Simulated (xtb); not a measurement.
# Geometry relaxation, with input and output: B₄NH₄ (charge −1) (part 1 of 4)

- system: B₄NH₄, charge −1
- method: GFN2-xTB (xtb 6.7.1 later snapshot)

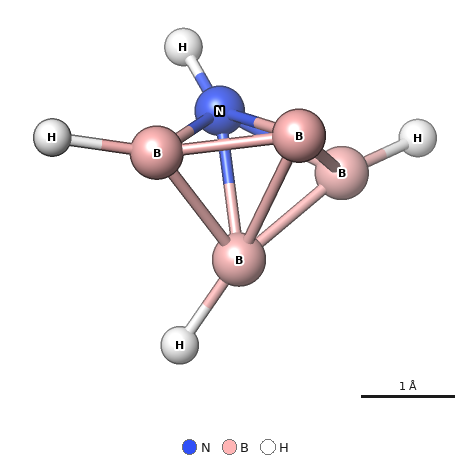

The structure as given in the input (ball-and-stick view, seen at a tilt).

Results in brief

- outcome: converged
- electrons treated: 22
- total energy: −9.942435 hartree
- dispersion energy: −0.007179 hartree
- basis functions: 24
- HOMO: −1.35 eV
- LUMO: 2.66 eV
- zero-point energy: 0.052109 hartree
- wavenumbers, lowest and highest: 266 and 3269 cm⁻¹
- hardware: 1 thread of Arm Neoverse V2, 24 GiB of memory available, shared host
- peak memory: 0.074 GiB

Input file (struc.xyz)
```
9
closo-2-NB4 (H on N)
N      0.087610     0.468700     0.568970
B      0.595510    -0.929770    -0.155170
B      0.705390     0.683870    -0.781810
B     -0.725420    -0.789410     0.653100
B     -0.745870     0.127620    -0.820010
H      0.208350     1.107310     1.343240
H      1.625040    -1.470870    -0.137660
H      1.584230     1.419310    -1.003770
H     -1.509690    -1.022790     1.485640
```

Command:
```bash
xtb struc.xyz --ohess -c -1 | tee struc.out
```

Log
```
* xtb version 6.7.1
   ID    Z sym.   atoms
    1    7 N      1
    2    5 B      2-5
    3    1 H      6-9

           -------------------------------------------------
          |                Calculation Setup                |
           -------------------------------------------------

          program call               : xtb struc.xyz --ohess -c -1
          coordinate file            : struc.xyz
          omp threads                :                     1

           -------------------------------------------------
          |                 G F N 2 - x T B                 |
           -------------------------------------------------

      * Hamiltonian:
        H0-scaling (s, p, d)           1.850000    2.230000    2.230000
        zeta-weighting                 0.500000
      * Dispersion:
        s8                             2.700000
        a1                             0.520000
        a2                             5.000000
        s9                             5.000000
      * Repulsion:
        kExp                           1.500000    1.000000
        rExp                           1.000000
      * Coulomb:
        alpha                          2.000000
        third order                    shell-resolved
        anisotropic                    true
        a3                             3.000000
        a5                             4.000000
        cn-shift                       1.200000
        cn-exp                         4.000000
        max-rad                        5.000000

          ...................................................
          :                      SETUP                      :
          :.................................................:
          :  # basis functions                  24          :
          :  # atomic orbitals                  24          :
          :  # shells                           14          :
          :  # electrons                        22          :
          :  max. iterations                   250          :
          :  Hamiltonian                  GFN2-xTB          :
          :  restarted?                      false          :
          :  GBSA solvation                  false          :
          :  PC potential                    false          :
          :  electronic temp.          300.0000000     K    :
          :  accuracy                    1.0000000          :
          :  -> integral cutoff          0.2500000E+02      :
          :  -> integral neglect         0.1000000E-07      :
          :  -> SCF convergence          0.1000000E-05 Eh   :
          :  -> wf. convergence          0.1000000E-03 e    :
          :  Broyden damping             0.4000000          :
          :  net charge                         -1          :
          :  unpaired electrons                  0          :
          ...................................................

 iter      E             dE          RMSdq      gap      omega  full diag
   1     -9.8371601 -0.983716E+01  0.151E+01    3.52       0.0  T
   2     -9.8888141 -0.516540E-01  0.974E+00    2.46       1.0  T
   3     -9.2883972  0.600417E+00  0.828E+00    3.27       1.0  T
   4    -10.0009203 -0.712523E+00  0.220E+00    3.24       1.0  T
   5    -10.0220443 -0.211240E-01  0.134E+00    3.71       1.0  T
   6    -10.0288309 -0.678664E-02  0.827E-01    3.59       1.0  T
   7    -10.0309930 -0.216210E-02  0.246E-01    3.62       1.0  T
   8    -10.0309846  0.842400E-05  0.163E-01    3.59       1.0  T
   9    -10.0312223 -0.237734E-03  0.429E-02    3.60       1.0  T
  10    -10.0312254 -0.302881E-05  0.159E-02    3.59       2.1  T
  11    -10.0312256 -0.184306E-06  0.107E-02    3.59       3.1  T
  12    -10.0312259 -0.307712E-06  0.298E-03    3.59      11.2  T
  13    -10.0312259 -0.199157E-07  0.341E-04    3.59      97.6  T
  14    -10.0312259 -0.831371E-09  0.919E-05    3.59     362.8  T

   *** convergence criteria satisfied after 14 iterations ***

         #    Occupation            Energy/Eh            Energy/eV
      -------------------------------------------------------------
         1        2.0000           -0.3422247              -9.3124
       ...           ...                  ...                  ...
         5        2.0000           -0.2101038              -5.7172
         6        2.0000           -0.1852823              -5.0418
         7        2.0000           -0.1703937              -4.6366
         8        2.0000           -0.1089766              -2.9654
         9        2.0000           -0.0811720              -2.2088
        10        2.0000           -0.0446004              -1.2136
        11        2.0000           -0.0100494              -0.2735 (HOMO)
        12                          0.1220329               3.3207 (LUMO)
        13                          0.1374088               3.7391
        14                          0.1997223               5.4347
        15                          0.2692466               7.3266
        16                          0.3634444               9.8898
       ...                                ...                  ...
        24                          1.2410000              33.7693
      -------------------------------------------------------------
                  HL-Gap            0.1320823 Eh            3.5941 eV
             Fermi-level            0.0559917 Eh            1.5236 eV

 SCC (total)                   0 d,  0 h,  0 min,  0.003 sec
 SCC setup                      ...        0 min,  0.000 sec (  1.563%)
 Dispersion                     ...        0 min,  0.000 sec (  1.029%)
 classical contributions        ...        0 min,  0.000 sec (  0.166%)
 integral evaluation            ...        0 min,  0.000 sec ( 10.856%)
 iterations                     ...        0 min,  0.002 sec ( 62.515%)
 molecular gradient             ...        0 min,  0.001 sec ( 22.074%)
 printout                       ...        0 min,  0.000 sec (  1.489%)

         :::::::::::::::::::::::::::::::::::::::::::::::::::::
         ::                     SUMMARY                     ::
         :::::::::::::::::::::::::::::::::::::::::::::::::::::
         :: total energy              -9.906476983311 Eh    ::
         :: gradient norm              0.098650177209 Eh/a0 ::
         :: HOMO-LUMO gap              3.594143031694 eV    ::
         ::.................................................::
         :: SCC energy               -10.031225159870 Eh    ::
         :: -> isotropic ES            0.222693537774 Eh    ::
         :: -> anisotropic ES         -0.001448729358 Eh    ::
         :: -> anisotropic XC         -0.003961319387 Eh    ::
         :: -> dispersion             -0.007014733297 Eh    ::
         :: repulsion energy           0.124748176558 Eh    ::
         :: add. restraining           0.000000000000 Eh    ::
         :: total charge              -1.000000000000 e     ::
         :::::::::::::::::::::::::::::::::::::::::::::::::::::

      -----------------------------------------------------------
     |                   =====================                   |
     |                        A N C O P T                        |
     |                   =====================                   |
     |               Approximate Normal Coordinate               |
     |                Rational Function Optimizer                |
      -----------------------------------------------------------

          ...................................................
          :                      SETUP                      :
          :.................................................:
          :   optimization level            normal          :
          :   max. optcycles                   200          :
          :   ANC micro-cycles                  20          :
          :   degrees of freedom                21          :
          :.................................................:
          :   RF solver                   davidson          :
          :   write xtbopt.log                true          :
          :   linear?                        false          :
          :   energy convergence         0.5000000E-05 Eh   :
          :   grad. convergence          0.1000000E-02 Eh/α :
          :   maximum RF displ.          1.0000000          :
          :   Hlow (freq-cutoff)         0.1000000E-01      :
          :   Hmax (freq-cutoff)         5.0000000          :
          :   S6 in model hess.         20.0000000          :
          ...................................................

generating ANC from exact Hessian ...
Using Lindh-Hessian (1995)
 Shifting diagonal of input Hessian by    0.0000000000000000
 Lowest  eigenvalues of input Hessian
    0.000000    0.000000    0.000000    0.000000    0.000000    0.000000
    0.024031    0.029650    0.036186    0.045885    0.051687    0.123609
    0.166776    0.209248    0.220338    0.237680    0.324624    0.388182
 Highest eigenvalues
    0.704644    0.849649    1.033404    1.280156    1.521521    1.799013

........................................................................
.............................. CYCLE    1 ..............................
........................................................................

 iter      E             dE          RMSdq      gap      omega  full diag
   1    -10.0312259 -0.100312E+02  0.316E-05    3.59       0.0  T
   2    -10.0312259 -0.460076E-12  0.182E-05    3.59    1834.1  T
   3    -10.0312259  0.698108E-12  0.182E-05    3.59    1828.2  T
     SCC iter.                  ...        0 min,  0.001 sec
     gradient                   ...        0 min,  0.001 sec
 * total energy  :    -9.9064770 Eh     change       -0.3254286E-10 Eh
   gradient norm :     0.0986498 Eh/α   predicted     0.0000000E+00 (-100.00%)
   displ. norm   :     0.3973995 α      lambda       -0.2693133E-01
   maximum displ.:     0.1895149 α      in ANC's #3, #2, #4, ...

........................................................................
.............................. CYCLE    2 ..............................
........................................................................

 iter      E             dE          RMSdq      gap      omega  full diag
   1    -10.0326118 -0.100326E+02  0.159E+00    4.05       0.0  T
   2    -10.0245050  0.810684E-02  0.118E+00    4.26       1.0  T
   3    -10.0349645 -0.104595E-01  0.958E-01    4.06       1.0  T
   4    -10.0398693 -0.490479E-02  0.992E-02    4.12       1.0  T
   5    -10.0398952 -0.258625E-04  0.390E-02    4.12       1.0  T
   6    -10.0399002 -0.507725E-05  0.322E-02    4.12       1.0  T
   7    -10.0399073 -0.706815E-05  0.125E-02    4.12       2.7  T
   8    -10.0399075 -0.226019E-06  0.741E-03    4.12       4.5  T
   9    -10.0399080 -0.474332E-06  0.132E-03    4.12      25.2  T
  10    -10.0399080 -0.349482E-08  0.312E-04    4.12     106.8  T
  11    -10.0399080 -0.227670E-09  0.713E-05    4.12     467.6  T
     SCC iter.                  ...        0 min,  0.001 sec
     gradient                   ...        0 min,  0.001 sec
 * total energy  :    -9.9285150 Eh     change       -0.2203807E-01 Eh
   gradient norm :     0.0616008 Eh/α   predicted    -0.1559225E-01 ( -29.25%)
   displ. norm   :     0.4986413 α      lambda       -0.2392969E-01
   maximum displ.:     0.2259404 α      in ANC's #2, #4, #13, ...

........................................................................
.............................. CYCLE    3 ..............................
........................................................................

 iter      E             dE          RMSdq      gap      omega  full diag
   1    -10.0371272 -0.100371E+02  0.199E+00    4.25       0.0  T
   2    -10.0244238  0.127034E-01  0.150E+00    3.88       1.0  T
   3    -10.0396678 -0.152440E-01  0.122E+00    4.26       1.0  T
   4    -10.0472272 -0.755937E-02  0.326E-01    4.09       1.0  T
   5    -10.0483144 -0.108726E-02  0.619E-02    4.13       1.0  T
   6    -10.0483221 -0.765404E-05  0.391E-02    4.12       1.0  T
   7    -10.0483270 -0.495071E-05  0.173E-02    4.12       1.9  T
   8    -10.0483275 -0.479182E-06  0.858E-03    4.12       3.9  T
   9    -10.0483284 -0.862166E-06  0.220E-03    4.12      15.2  T
  10    -10.0483284 -0.156336E-07  0.396E-04    4.12      84.1  T
  11    -10.0483284 -0.121799E-09  0.110E-04    4.12     301.7  T
     SCC iter.                  ...        0 min,  0.001 sec
     gradient                   ...        0 min,  0.001 sec
 * total energy  :    -9.9397366 Eh     change       -0.1122150E-01 Eh
   gradient norm :     0.0328476 Eh/α   predicted    -0.1493982E-01 (  33.14%)
   displ. norm   :     0.1407338 α      lambda       -0.2473982E-02
   maximum displ.:     0.0726729 α      in ANC's #2, #3, #1, ...

........................................................................
.............................. CYCLE    4 ..............................
........................................................................

 iter      E             dE          RMSdq      gap      omega  full diag
   1    -10.0493454 -0.100493E+02  0.345E-01    4.10       0.0  T
   2    -10.0491871  0.158325E-03  0.254E-01    4.15       1.0  T
   3    -10.0491068  0.802177E-04  0.213E-01    4.09       1.0  T
   4    -10.0494718 -0.364957E-03  0.223E-02    4.12       1.5  T
   5    -10.0494741 -0.228598E-05  0.100E-02    4.11       3.3  T
   6    -10.0494743 -0.173543E-06  0.623E-03    4.12       5.4  T
   7    -10.0494745 -0.272426E-06  0.130E-03    4.11      25.6  T
   8    -10.0494745  0.278060E-08  0.810E-04    4.11      41.1  T
   9    -10.0494745 -0.815649E-08  0.243E-04    4.11     137.0  T
     SCC iter.                  ...        0 min,  0.001 sec
     gradient                   ...        0 min,  0.001 sec
 * total energy  :    -9.9412126 Eh     change       -0.1476012E-02 Eh
   gradient norm :     0.0118500 Eh/α   predicted    -0.1261490E-02 ( -14.53%)
   displ. norm   :     0.1062751 α      lambda       -0.6601587E-03
   maximum displ.:     0.0734829 α      in ANC's #2, #4, #3, ...

........................................................................
.............................. CYCLE    5 ..............................
........................................................................

 iter      E             dE          RMSdq      gap      omega  full diag
   1    -10.0514790 -0.100515E+02  0.298E-01    4.08       0.0  T
   2    -10.0514745  0.447297E-05  0.181E-01    4.07       1.0  T
   3    -10.0512735  0.201006E-03  0.152E-01    4.09       1.0  T
   4    -10.0514973 -0.223764E-03  0.224E-02    4.07       1.5  T
   5    -10.0515024 -0.506177E-05  0.106E-02    4.08       3.1  T
   6    -10.0515029 -0.505583E-06  0.361E-03    4.08       9.2  T
   7    -10.0515029 -0.430269E-07  0.217E-03    4.08      15.4  T
   8    -10.0515030 -0.421421E-07  0.778E-04    4.08      42.9  T
   9    -10.0515030 -0.245156E-08  0.100E-04    4.08     333.0  T
     SCC iter.                  ...        0 min,  0.001 sec
     gradient                   ...        0 min,  0.001 sec
 * total energy  :    -9.9416587 Eh     change       -0.4461096E-03 Eh
   gradient norm :     0.0085168 Eh/α   predicted    -0.3338074E-03 ( -25.17%)
   displ. norm   :     0.0785546 α      lambda       -0.3461498E-03
   maximum displ.:     0.0488617 α      in ANC's #4, #9, #2, ...

........................................................................
.............................. CYCLE    6 ..............................
........................................................................

 iter      E             dE          RMSdq      gap      omega  full diag
   1    -10.0530258 -0.100530E+02  0.287E-01    4.06       0.0  T
   2    -10.0530255  0.284053E-06  0.178E-01    4.06       1.0  T
   3    -10.0528996  0.125947E-03  0.106E-01    4.06       1.0  T
   4    -10.0530356 -0.136029E-03  0.110E-02    4.06       3.0  T
   5    -10.0530359 -0.335117E-06  0.621E-03    4.06       5.4  T
   6    -10.0530360 -0.489132E-07  0.431E-03    4.06       7.7  T
   7    -10.0530361 -0.157533E-06  0.164E-03    4.06      20.3  T
   8    -10.0530361 -0.224876E-07  0.630E-04    4.06      52.9  T
   9    -10.0530361 -0.153955E-08  0.901E-05    4.06     370.1  T
     SCC iter.                  ...        0 min,  0.001 sec
     gradient                   ...        0 min,  0.001 sec
 * total energy  :    -9.9419070 Eh     change       -0.2483668E-03 Eh
   gradient norm :     0.0081407 Eh/α   predicted    -0.1741432E-03 ( -29.88%)
   displ. norm   :     0.0830442 α      lambda       -0.2749984E-03
   maximum displ.:     0.0560511 α      in ANC's #4, #9, #15, ...

........................................................................
.............................. CYCLE    7 ..............................
........................................................................
```

Cost: the xtb run behind this (9 atoms in its input) took 0.14 s (wall time) on one thread of Arm Neoverse V2. The machine was shared, so the time is rough.
